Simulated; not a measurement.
```xyz
7

C    -1.7545    1.5309   -1.3455
F    -1.0532   -0.9322   -2.4416
O    -0.6491   -0.8200    0.2817
Si   -1.0916   -0.1792   -1.0277
H    -1.1093    2.0562   -2.0581
H    -1.8054    2.0999   -0.4148
H    -2.7544    1.4684   -1.7887
```

Geometry: B3LYP/6-31G*.

All numbers below come from an electronic-structure code, isolated molecule in a Gaussian basis; Kohn-Sham density functional theory, functional PBE0.

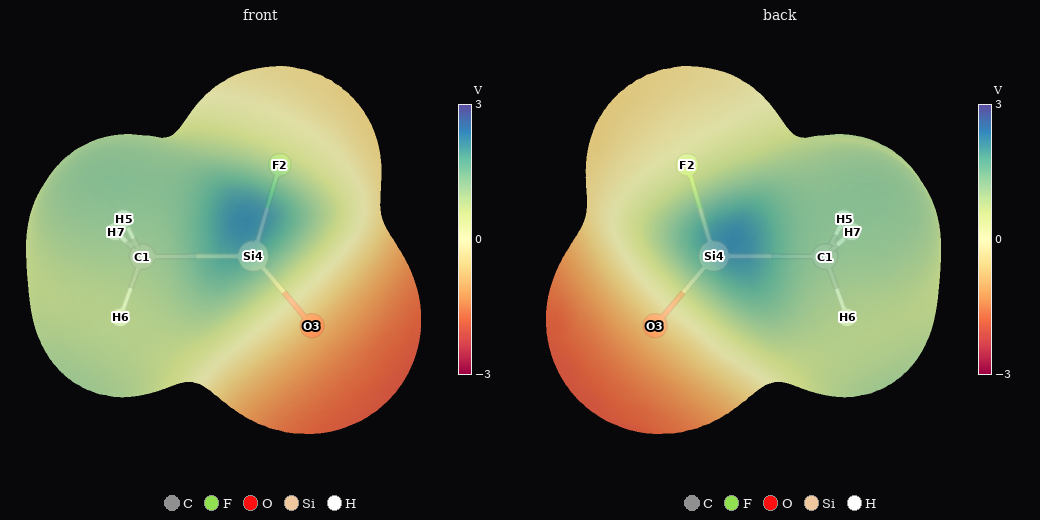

CH$_{3}$FOSi. The molecular electrostatic potential painted on the density surface at 0.001 e/bohr³, seen from the front and from behind; red is negative and blue positive.

### Where is the surface potential most negative and most positive?

The most negative region (about −2.0 V) lies over O3, the most positive (about +2.3 V) over Si4. O3 is a likely acceptor of a hydrogen bond.

### What dipole moment does the calculation give?

Its dipole moment is 4.46 D.

The run behind this (7 atoms in its input) took 15 s of wall time on one thread of AMD EPYC (Zen 3). The host was shared, so the time is rough. The program was a development build.
